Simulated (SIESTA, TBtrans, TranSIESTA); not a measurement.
# Transport through 2 layers of W in Cu(111), on the host's in-plane sites (partly relaxed at zero bias, lead layers held), part 2 of 3

Which level of theory is enough for the transmission of 2 layers of W in Cu(111), on the host's in-plane sites (partly relaxed at zero bias, lead layers held)? The current runs along the third cell vector; the first and last atoms are layers of the leads.

SIESTA 5.4.2, TranSIESTA 5.4.2 and TBtrans 5.4.2; PBE, numerical atomic orbitals (DZP), PseudoDojo norm-conserving files converted to PSML; periodic bulk run (the session's first sound run).

So far. Step 2 (Relaxation with the leads held): One of the self-consistent cycles on the way hit its cap; the geometry one move past that of the least force is carried on. Step 3 (One principal layer of the lead): SIESTA lists orbital radii in bohr. The longest on the lead's atoms, 6.29 bohr, is 3.33 Å, so two such orbitals overlap up to 6.66 Å; the nearest atoms of layers two apart are 8.54 Å apart. The projectors of the pseudopotentials let the Hamiltonian reach a little farther than the overlap.

In doubt: a PseudoDojo file used here is known to give poor structures and forces, which bears on pressures, cells, forces and phonons.

## (4) Self-consistent junction, 0 V

This step: PBE, numerical atomic orbitals (DZP), PseudoDojo norm-conserving files converted to PSML; open system by non-equilibrium Green functions (TranSIESTA 5.4.2).

System of this step: 2 layers of W in Cu(111), on the host's in-plane sites as built, then partly relaxed. The cell holds 15 atoms: 13 Cu and 2 W. Its edges and angles: a = 2.574 Å, b = 2.574 Å, c = 32.925 Å, α = 90.0°, β = 90.0°, γ = 60.0°. Regions: left electrode layer, 3 atoms (3 Cu); scattering region, 9 atoms (7 Cu and 2 W); right electrode layer, 3 atoms (3 Cu). The structure's axis is c.

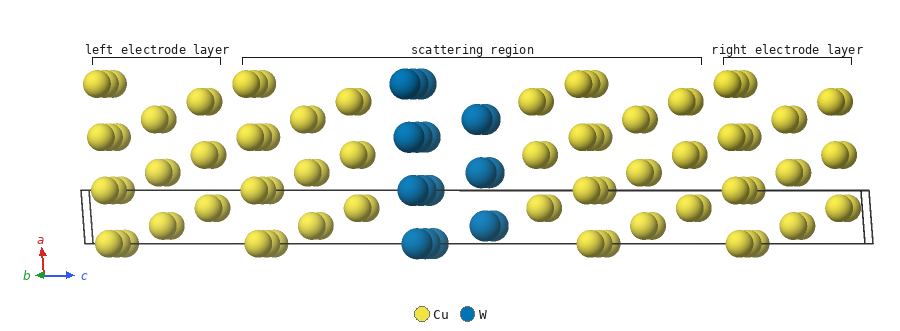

The cell of this step (copper yellow, tungsten blue). 3×2×1 cells are drawn. Some periodic images of atoms are drawn too.

Now the junction itself. A periodic cycle gives a start, then the density is found from Green functions with open boundaries, summed on a complex contour that starts below the deepest valence shell.

Input file DEV.fdf:

```
SystemLabel DEV
NumberOfAtoms 15
NumberOfSpecies 2
%block ChemicalSpeciesLabel
  1 29 Cu
  2 74 W
%endblock ChemicalSpeciesLabel
LatticeConstant 1.0 Ang
%block LatticeVectors
  2.573869 0.000000 0.000000
  1.286934 2.229036 0.000000
  0.000000 0.000000 32.925245
%endblock LatticeVectors
AtomicCoordinatesFormat Ang
%block AtomicCoordinatesAndAtomicSpecies
  0.000000 0.000000 1.050777 1
  1.286934 0.743012 3.152332 1
  2.573869 1.486024 5.253887 1
  0.000000 0.000000 7.355289 1
  1.286935 0.743013 9.443582 1
  2.573859 1.486018 11.546787 1
  -0.000001 -0.000001 14.057024 2
  1.286934 0.743013 16.760039 2
  2.573831 1.486001 19.253755 1
  -0.000001 -0.000001 21.379604 1
  1.286934 0.743012 23.468193 1
  2.573869 1.486024 25.570269 1
  0.000000 0.000000 27.671357 1
  1.286934 0.743012 29.772912 1
  2.573869 1.486024 31.874467 1
%endblock AtomicCoordinatesAndAtomicSpecies
XC.Functional GGA
XC.Authors PBE
PAO.BasisSize DZP
PAO.EnergyShift 0.01 Ry
PAO.SplitNorm 0.15
Mesh.Cutoff 300 Ry
ElectronicTemperature 300 K
Spin non-polarized
MaxSCFIterations 200
SCF.MustConverge true
SCF.DM.Tolerance 0.002
SCF.H.Tolerance 0.03 eV
TS.SCF.DM.Tolerance 0.0001
TS.SCF.H.Tolerance 2.205e-04 Ry
SCF.Mixer.Method Pulay
SCF.Mixer.Weight 0.05
SCF.Mixer.History 10
WriteMullikenPop 1
%block kgrid.MonkhorstPack
  10 0 0 0.0
  0 10 0 0.0
  0 0 2 0.0
%endblock kgrid.MonkhorstPack
%block TS.Elecs
  Left
  Right
%endblock TS.Elecs
%block TS.Elec.Left
  HS ELEC.TSHS
  DM-init bulk
  chemical-potential Left
  semi-inf-direction -A3
  electrode-position 1
  bulk true
  Eta 0.0001 eV
  Out-of-core true
  tbt.Out-of-core false
%endblock TS.Elec.Left
%block TS.Elec.Right
  HS ELEC.TSHS
  DM-init bulk
  chemical-potential Right
  semi-inf-direction +A3
  electrode-position end -1
  bulk true
  Eta 0.0001 eV
  Out-of-core true
  tbt.Out-of-core false
%endblock TS.Elec.Right
%block TS.ChemPots
  Left
  Right
%endblock TS.ChemPots
%block TS.ChemPot.Left
  mu V/2
  contour.eq
    begin
      C-Left
      T-Left
    end
%endblock TS.ChemPot.Left
%block TS.Contour.C-Left
  part circle
  from -130.0 eV + V/2 to -10 kT + V/2
  points 40
  method g-legendre
%endblock TS.Contour.C-Left
%block TS.Contour.T-Left
  part tail
  from prev to inf
  points 10
  method g-fermi
%endblock TS.Contour.T-Left
%block TS.ChemPot.Right
  mu -V/2
  contour.eq
    begin
      C-Right
      T-Right
    end
%endblock TS.ChemPot.Right
%block TS.Contour.C-Right
  part circle
  from -130.0 eV - V/2 to -10 kT - V/2
  points 40
  method g-legendre
%endblock TS.Contour.C-Right
%block TS.Contour.T-Right
  part tail
  from prev to inf
  points 10
  method g-fermi
%endblock TS.Contour.T-Right
TS.Elecs.Neglect.Principal true
TS.Contours.Eq.Pole 2.5 eV
%block TS.Contours.nEq
  neq
%endblock TS.Contours.nEq
%block TS.Contour.nEq.neq
  part line
  from -|V|/2 - 5 kT to |V|/2 + 5 kT
  delta 0.02 eV
  method mid-rule
%endblock TS.Contour.nEq.neq
Diag.ParallelOverK true
SaveElectrostaticPotential true
DM.UseSaveDM true
SolutionMethod transiesta
TS.Voltage 0 eV
TS.SCF.dQ.Converge false
TS.Contours.nEq.Eta 0.005 eV
```

Run with:

```bash
$ OMP_NUM_THREADS=1 mpirun -n 4 siesta DEV.fdf > dzp.scf0.out
```

The log of the run:

```text
[set-up: chosen lines alone; mixer, timer, moment and ruler lines and repeats of a warning are left out throughout]
                           *  WELCOME TO SIESTA  *
reinit: Reading from file DEV.fdf
reinit: System Label: DEV
Semicore shell(s) with  8 electrons included in the valence for Cu
Semicore shell(s) with  8 electrons included in the valence for W
# WARNING: This information might be incomplete!
siesta: System type = bulk
initatomlists: Number of atoms, orbitals, and projectors:     15   285   298
redata: Spin configuration                          = none
redata: Mesh Cutoff                                 =   300.0000 Ry
redata: Max. number of SCF Iter                     =      200
Total number of electrons:   275.000000
siesta: k-grid: Number of k-points = 116
Electrode: Left has very few k-points in the semi-infinite direction, at least 20 is recommended.
ts: Voltage                                         =    0.0000 Volts
ts: Electronic temperature                          =  300.000000 K
ts: Solution method                                 =    BTD
ts:           >> Electrodes <<
ts: >> Left
ts:   Semi-infinite direction for electrode         = negative wrt. E3
ts:   Chemical shift                                =    0.000000 eV
ts:   Electronic temperature                        =  300.000000 K
ts:   Bulk H, S in electrode region                 =    T
ts: >> Right
ts:   Semi-infinite direction for electrode         = positive wrt. E3
ts:   Chemical shift                                =    0.000000 eV
ts:   Electronic temperature                        =  300.000000 K
ts:   Bulk H, S in electrode region                 =    T
ts:            >> Residual contour <<
ts:    Number of poles                              =   16
ts:          >> Equilibrium contour <<
 Left principal cell is perfect!
 Right principal cell is perfect!
Attempting to read DM, EDM from TSDE file... Failed...
Attempting to read DM from file... Failed...
transiesta: Initialization run using siesta
InitMesh: MESH = 24 x 24 x 360 = 207360
InitMesh: Mesh cutoff (required, used) =   300.000   320.398 Ry
[...]
iscf     Eharris(eV)        E_KS(eV)     FreeEng(eV)     dDmax    Ef(eV) dHmax(eV)
   scf:    1   -58750.441329   -67059.256407   -67059.367873  2.870255  3.233131**********
   scf:    2   333472.201915    51889.564796    51889.553519 48.569716 29.412314**********
   scf:    3  -104192.531622   -59970.885502   -59970.915069 48.685545  5.679890**********
   scf:    4   -73981.445842   -70702.202501   -70702.221422  1.785839  2.742835399.386386
   scf:    5   -70667.178465   -70782.936607   -70782.955141  0.175244  2.577241354.823792
   scf:    6   -71087.288237   -70984.972173   -70984.999516  0.167535  2.161549231.597296
   scf:    7   -71089.022284   -71102.338787   -71102.364096  0.168574  1.353607 51.089676
   scf:    8   -70860.959459   -71045.670160   -71045.684353  0.391606 -0.569737203.433775
   scf:    9   -71224.114999   -71163.436786   -71163.457557  0.277561 -1.337970 62.971259
   scf:   10   -71178.665160   -71181.502141   -71181.520029  0.192452 -2.225747 13.436103
   scf:   11   -71180.382863   -71181.047456   -71181.064904  0.024926 -2.298282 19.912969
   scf:   12   -71181.658395   -71182.038625   -71182.055286  0.035037 -2.393271  1.926058
   scf:   13   -71182.083012   -71182.067663   -71182.084516  0.004167 -2.383240  2.991855
   scf:   14   -71182.188788   -71182.155080   -71182.171678  0.028440 -2.412549  0.872871
   scf:   15   -71182.195184   -71182.180515   -71182.197050  0.026780 -2.458647  1.114910
   scf:   16   -71182.178792   -71182.183046   -71182.199571  0.015094 -2.503873  1.207297
   scf:   17   -71182.189818   -71182.188085   -71182.204597  0.012728 -2.519966  1.518702
   scf:   18   -71182.150533   -71182.184609   -71182.201281  0.005385 -2.529747  1.828967
   scf:   19   -71182.193589   -71182.194877   -71182.211447  0.005880 -2.544769  0.153117
   scf:   20   -71182.195881   -71182.195595   -71182.212146  0.003760 -2.556917  0.418773
   scf:   21   -71182.197025   -71182.196441   -71182.212994  0.003624 -2.567927  0.223509
   scf:   22   -71182.196514   -71182.196494   -71182.213059  0.002110 -2.576478  0.213897
   scf:   23   -71182.196526   -71182.196513   -71182.213089  0.001184 -2.583832  0.191437
   scf:   24   -71182.196680   -71182.196613   -71182.213205  0.001433 -2.592793  0.107489
[... further lines left out ...]
ts-q:   160.769    56.763     0.247    56.763     0.235  0.142E-01
ts-scf:    7   -79921.831327   -79921.890446   -79921.890446  0.000896 -2.604372  0.921841
ts-q:   160.764    56.763     0.239    56.763     0.235  0.140E-02
ts-scf:    8   -79921.629368   -79921.769090   -79921.769090  0.003074 -2.604372  0.393658
ts-q:   160.765    56.763     0.238    56.763     0.235  0.119E-02
ts-scf:    9   -79921.760346   -79921.764917   -79921.764917  0.000528 -2.604372  0.298022
ts-q:   160.766    56.763     0.237    56.763     0.237  0.296E-02
ts-scf:   10   -79921.804297   -79921.783714   -79921.783714  0.000905 -2.604372  0.136780
ts-q:   160.764    56.763     0.234    56.763     0.237 -0.148E-02
ts-scf:   11   -79921.668361   -79921.728878   -79921.728878  0.000944 -2.604372  0.035801
ts-q:   160.764    56.763     0.234    56.763     0.237 -0.241E-02
ts-scf:   12   -79921.685174   -79921.707613   -79921.707613  0.000379 -2.604372  0.040449
ts-q:   160.764    56.763     0.235    56.763     0.237 -0.772E-03
ts-scf:   13   -79921.739790   -79921.722693   -79921.722693  0.000216 -2.604372  0.005463
ts-q:   160.764    56.763     0.235    56.763     0.237 -0.759E-03
ts-scf:   14   -79921.701924   -79921.712301   -79921.712301  0.000258 -2.604372  0.014407
ts-q:   160.764    56.763     0.234    56.763     0.237 -0.867E-03
ts-scf:   15   -79921.707397   -79921.709916   -79921.709916  0.000070 -2.604372  0.010464
ts-q:   160.764    56.763     0.234    56.763     0.237 -0.977E-03
ts-scf:   16   -79921.708352   -79921.709202   -79921.709202  0.000122 -2.604372  0.005976
ts-q:   160.764    56.763     0.234    56.763     0.237 -0.101E-02
ts-scf:   17   -79921.712089   -79921.710665   -79921.710665  0.000041 -2.604372  0.003186
ts-q:   160.764    56.763     0.235    56.763     0.237 -0.986E-03
ts-scf:   18   -79921.714824   -79921.712731   -79921.712731  0.000035 -2.604372  0.002280
SCF Convergence by DM+H criterion
max |DM_out - DM_in|         :     0.0000348198
max |H_out - H_in|      (eV) :     0.0022795991
     Q(TS) - Q(dev)          :    -0.0009858530
SCF cycle converged after 18 iterations
[...]
siesta: E_KS(eV) =           -71182.1763
[...]
Max    0.670288    constrained
[...]
Max    0.670288    constrained
[...]
transiesta: Charge distribution, target =    275.00000
Total charge                  [Q]  :    274.99901
Device                        [D]  :    160.76430
Left                          [E1] :    56.76342
Left                 / device [C1] :     0.23451
Right                         [E2] :    56.76342
Right                / device [C2] :     0.23679
Other                         [O]  :      0.23658
Excess charge                [dQ]  : -9.85853E-04
[...]
siesta: Final energy (eV):
siesta:  Band Struct. =  -10336.853581
siesta:       Kinetic =   31861.020632
siesta:       Hartree =   35665.645603
siesta:         Edftu =       0.000000
siesta:       Eso     =       0.000000
siesta:    Ext. field =       0.000000
siesta:         Exch. =   -8672.643632
siesta:         Corr. =    -476.364629
siesta:     Bulk bias =       0.000000
siesta:   Exch.-corr. =   -9149.008262
siesta:  Ion-electron = -104379.657946
siesta:       Ion-ion =  -25180.176284
siesta:       Ekinion =       0.000000
siesta: D3 dispersion =       0.000000
siesta:         Total =  -71182.176257
ts:         E-dN  =       0.000000
ts:     Band Stru =   -5961.571051
ts:       Kinetic =   17673.480820
ts:      Ion-elec =  -98931.654608
ts:         Total =  -79921.712731
siesta:         Fermi =      -2.604372
siesta: Atomic forces (eV/Ang):
siesta:      1    0.000000    0.000000   -0.001658
siesta:      2   -0.000004   -0.000002   -0.015730
siesta:      3   -0.000035   -0.000019    0.240956
siesta:      4    0.000013    0.000008   -0.052572
siesta:      5   -0.000011   -0.000008    0.067668
siesta:      6    0.000011    0.000009    0.670288
siesta:      7   -0.000055   -0.000033    0.621878
siesta:      8    0.000032    0.000016   -0.650805
siesta:      9   -0.000249   -0.000139   -0.592371
siesta:     10    0.000004    0.000003   -0.117287
siesta:     11   -0.000001   -0.000000    0.056212
siesta:     12   -0.000006   -0.000002    0.009217
siesta:     13    0.000026    0.000014   -0.260509
siesta:     14    0.000006    0.000003    0.024927
siesta:     15    0.000001   -0.000001    0.001463
siesta: ----------------------------------------
siesta:    Tot   -0.000268   -0.000152    0.001676
[...]
WARNING: BASIS_ENTHALPY and BASIS_HARRIS_ENTHALPY files are deprecated. They will be removed in future releases.
[...]
Mulliken Atomic Populations:
Atom #   charge [q] valence [e]  Species
     1    -0.000000   19.000000  Cu
     2     0.000154   18.999846  Cu
     3     0.000882   18.999118  Cu
     4    -0.003779   19.003779  Cu
     5    -0.000181   19.000181  Cu
     6    -0.094358   19.094358  Cu
     7     0.098525   13.901475  W
     8     0.097846   13.902154  W
     9    -0.096810   19.096810  Cu
    10     0.002853   18.997147  Cu
    11    -0.005317   19.005317  Cu
    12     0.001273   18.998727  Cu
    13    -0.000342   19.000342  Cu
    14     0.000239   18.999761  Cu
    15    -0.000000   19.000000  Cu
--------------------
 Total     0.000986
[...]
Job completed
Job completed
```

It took 2.8 min on 4 MPI ranks of Arm Neoverse V2, shared host; peak memory 0.89 GiB.

Numbers from this step:

- orbitals: 285
- excess charge of the open region: -9.86e-4 e

The open region is not held to a fixed charge; it ends 9.9e-4 electron under neutrality, which is small. The largest force on an atom between the electrode layers and over 3 Å from them is 0.67 eV/Å.

## (5) Transmission at zero bias

This step: PBE, numerical atomic orbitals (DZP), PseudoDojo norm-conserving files converted to PSML; open system by non-equilibrium Green functions (TBtrans 5.4.2).

With the Hamiltonian fixed, the transmission follows on an energy grid along the real axis; no further self-consistency is needed.

Input file TBT.fdf:

```
TS.Voltage 0 eV
%block TBT.k
  20 0 0 0.0
  0 20 0 0.0
  0 0 1 0.0
%endblock TBT.k
%block TBT.Contour.line
  from -0.62 eV to 0.62 eV
  delta 0.04 eV
  method mid-rule
%endblock TBT.Contour.line
TBT.T.Bulk true
TBT.DOS.Gf true
TBT.T.Eig 0
TBT.Elecs.Eta 0.0001 eV
%include DEV.fdf
```

Run with:

```bash
$ OMP_NUM_THREADS=1 mpirun -n 4 tbtrans TBT.fdf > dzp.tbt0.out
```

The log of the run:

```text
[set-up: chosen lines alone; mixer, timer, moment and ruler lines and repeats of a warning are left out throughout]
                           *  WELCOME TO TBtrans  *
reinit: Reading from file TBT.fdf
reinit: System Label: DEV
tbt: Number of transport k-points = 202
tbt: Electronic temperature (reference)             =  300.0000 K
tbt: No applied bias
tbt:           >> Electrodes <<
tbt: >> Left
tbt:   Chemical shift                               =    0.000000 eV
tbt:   Electronic temperature                       =  300.000000 K
tbt:   Electrode self-energy imaginary Eta          =  0.1000E-03 eV
tbt: >> Right
tbt:   Chemical shift                               =    0.000000 eV
tbt:   Electronic temperature                       =  300.000000 K
tbt:   Electrode self-energy imaginary Eta          =  0.1000E-03 eV
ts:              >> TBtrans contour <<
 Left principal cell is perfect!
 Right principal cell is perfect!
Region (9): [A]-device
  [ 4 -- 12 ]
  [ 1 -- 3 ]
  [ 4 -- 6 ]
  [ 13 -- 15 ]
  [ 10 -- 12 ]
Region (4): [TRI] device region
tbt: [memory] sum of electrode and sparse: 5.305 MB
tbt: Estimated file size of DEV.TBT.nc: 6.892 MB
[...]
Currents (ensure entire Fermi function window):
Left -> Right, V [V] / I [A]:  0.00000     V /  0.00000     A
Left -> Right, V [V] / P [W]:  0.00000     V /  0.00000     W
```

Elapsed: 38 s, on 4 MPI ranks; peak memory 0.22 GiB.

This step gave:

- transmission at the Fermi level: 0.4254
- open channels of the lead: 0.8022
- conductance: 0.4247 G₀
- conductance per area: 5.74e14 S/m²

One spin. The transmission by energy, zero at the Fermi level:

```tsv
energy (eV)	transmission
-0.600	0.350
-0.520	0.355
-0.440	0.374
-0.400	0.378
-0.320	0.414
-0.240	0.446
-0.200	0.452
-0.160	0.446
-0.120	0.436
-0.040	0.434
0.000	0.425
0.040	0.418
0.120	0.407
0.160	0.403
0.240	0.397
0.320	0.397
0.400	0.398
0.440	0.402
0.520	0.423
0.600	0.418
```

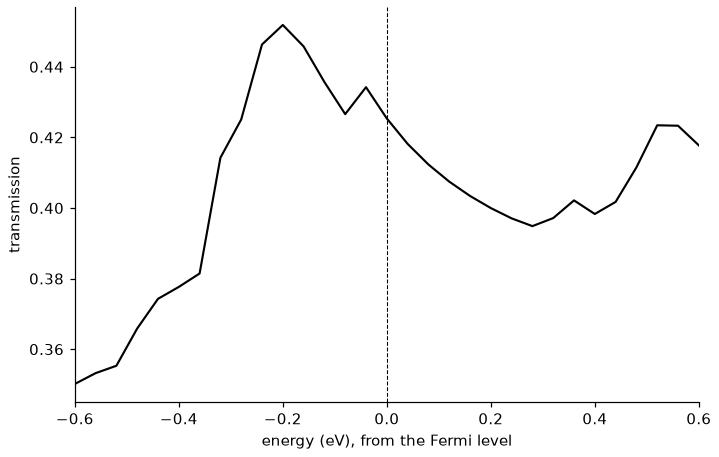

Transmission against energy.

At the mean Fermi level; k in fractions of b1, b2. Transmission by k, the first 40 of 202 rows:

```tsv
k1	k2	weight	t
-0.45	1.55e-17	0.005	0.8173
-0.4	3.71e-17	0.005	0.991
-0.35	-1.19e-17	0.005	0.9985
-0.3	1.07e-17	0.005	0.1405
-0.25	-3.99e-18	0.005	0.6368
-0.2	1.86e-17	0.005	0.1005
-0.15	5.33e-18	0.005	0.01684
-0.1	9.29e-18	0.005	0.01006
-0.05	4.64e-18	0.005	4.21e-12
0	0	0.0025	1.46e-12
0.5	7.98e-18	0.0025	0.7695
-0.45	0.05	0.005	0.7939
-0.4	0.05	0.005	0.9575
-0.35	0.05	0.005	0.9994
-0.3	0.05	0.005	0.08779
-0.25	0.05	0.005	0.9939
-0.2	0.05	0.005	0.2481
-0.15	0.05	0.005	0.03198
-0.1	0.05	0.005	0.01354
-0.05	0.05	0.005	5.52e-10
0	0.05	0.005	4.21e-12
0.05	0.05	0.005	4.21e-12
0.1	0.05	0.005	5.51e-10
0.15	0.05	0.005	0.01354
0.2	0.05	0.005	0.03198
0.25	0.05	0.005	0.2481
0.3	0.05	0.005	0.9939
0.35	0.05	0.005	0.0879
0.4	0.05	0.005	0.9994
0.45	0.05	0.005	0.9575
0.5	0.05	0.005	0.794
-0.45	0.1	0.005	0.7153
-0.4	0.1	0.005	0.8538
-0.35	0.1	0.005	0.9998
-0.3	0.1	0.005	0.1608
-0.25	0.1	0.005	0.9814
-0.2	0.1	0.005	0.4707
-0.15	0.1	0.005	0.0846
-0.1	0.1	0.005	0.01455
-0.05	0.1	0.005	0.01354
```

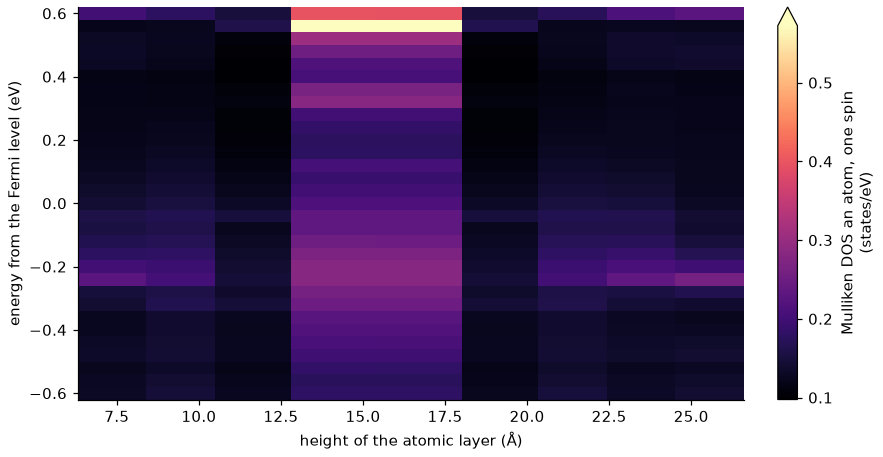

Mulliken DOS an atom, one spin over height of the atomic layer and energy from the Fermi level.

One spin. Table of open channels of the lead by energy, zero at the Fermi level:

```tsv
energy (eV)	open channels of the lead
-0.600	0.712
-0.520	0.697
-0.400	0.727
-0.320	0.757
-0.240	0.802
-0.120	0.802
-0.040	0.802
0.000	0.802
0.040	0.802
0.120	0.802
0.240	0.787
0.320	0.787
0.400	0.787
0.520	0.817
0.600	0.877
```

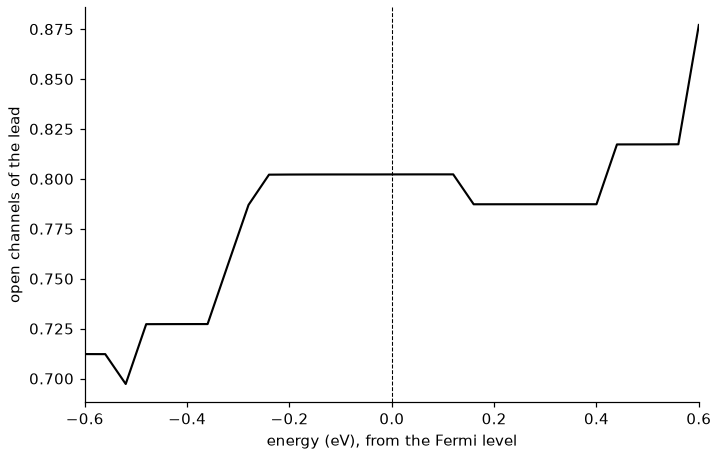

Open channels of the lead against energy.

One spin; device region. The density of states, device by energy, zero at the Fermi level; read off at these points:

```tsv
energy (eV)	density of states, device (states/eV)
-0.600	1.31
-0.520	1.25
-0.440	1.36
-0.400	1.35
-0.320	1.54
-0.240	1.97
-0.160	1.70
-0.120	1.59
-0.040	1.56
0.000	1.42
0.040	1.34
0.120	1.28
0.160	1.20
0.240	1.18
0.320	1.37
0.400	1.18
0.440	1.27
0.520	1.48
0.560	2.31
0.600	2.08
```

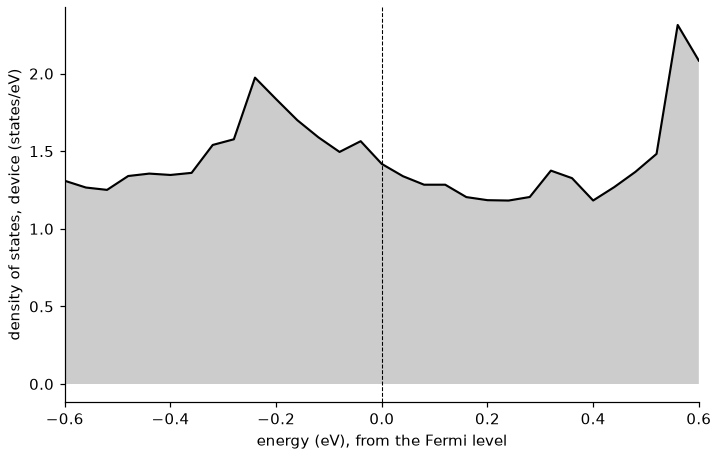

Density of states, device against energy.

The conductance is 0.425 G0. By hand: With G0 = 2e²/h = 77.48 µS, G = 0.425 × 77.48 µS = 32.9 µS, a resistance of 30.4 kΩ a cell. Per area that is a resistance of 0.00174 Ω µm², or 0.820 fΩ m² once the contact resistance of the lead's 0.8022 channels (thermal mean) is taken off.

## (6) Self-consistent junction, 0 V, case periodic cell

This step: PBE, numerical atomic orbitals (DZP), PseudoDojo norm-conserving files converted to PSML; periodic run of the junction (SIESTA 5.4.2).

Changed here: periodic cell. A periodic run needs no contour and no self-energies in its cycle; at zero bias it agrees with the open one where the leads screen well.

DEV.fdf: that of step 4 with these lines changed.

```diff
@@ -41,6 +41,4 @@
 SCF.MustConverge true
-SCF.DM.Tolerance 0.002
-SCF.H.Tolerance 0.03 eV
-TS.SCF.DM.Tolerance 0.0001
-TS.SCF.H.Tolerance 2.205e-04 Ry
+SCF.DM.Tolerance 0.0001
+SCF.H.Tolerance 0.001 eV
 SCF.Mixer.Method Pulay
@@ -138,5 +136,3 @@
 DM.UseSaveDM true
-SolutionMethod transiesta
-TS.Voltage 0 eV
-TS.SCF.dQ.Converge false
-TS.Contours.nEq.Eta 0.005 eV
+SolutionMethod diagon
+TS.HS.Save true
```

Run with:

```bash
$ OMP_NUM_THREADS=1 mpirun -n 4 siesta DEV.fdf > periodic.scf0.out
```

The log of the run:

```text
[...]
initatomlists: Number of atoms, orbitals, and projectors:     15   285   298
siesta: k-grid: Number of k-points = 116
Attempting to read DM from file... Failed...
InitMesh: MESH = 24 x 24 x 360 = 207360
[...]
iscf     Eharris(eV)        E_KS(eV)     FreeEng(eV)     dDmax    Ef(eV) dHmax(eV)
[...]
scf:   30   -71182.196763   -71182.196759   -71182.213355  0.000127 -1.359640  0.004312
   scf:   31   -71182.196761   -71182.196760   -71182.213355  0.000032 -1.359740  0.003511
   scf:   32   -71182.196769   -71182.196764   -71182.213356  0.000194 -1.359848  0.002402
   scf:   33   -71182.196768   -71182.196766   -71182.213357  0.000063 -1.359839  0.000934
[...]
SCF Convergence by DM+H criterion
max |DM_out - DM_in|         :     0.0000631274
max |H_out - H_in|      (eV) :     0.0009337009
SCF cycle converged after 33 iterations
siesta:         Total =  -71182.196766
siesta:         Fermi =      -1.359839
Job completed
```

Wall time 1.8 min (4 MPI ranks); peak memory 0.89 GiB.

Counted from each run's Fermi level, the end layer's on-site energies lie 0.0026 eV from those of the bulk electrode, a small step on average. The largest force on an atom between the electrode layers is 0.67 eV/Å.

(Continued in part 3 of 3.)

[Logs are printed without paths, hosts, clocks, repeated set-up lines and the standing remarks that a program may print on its own settings, such as how far it seeks lower states.]

[Hosts, paths, dates, database ids (printed as entryN), source tags and the programs' standing remarks are cut or masked in the printed files.]

[The hand estimate by Mott's formula is printed only where it lies within 25 % of the full integral.]
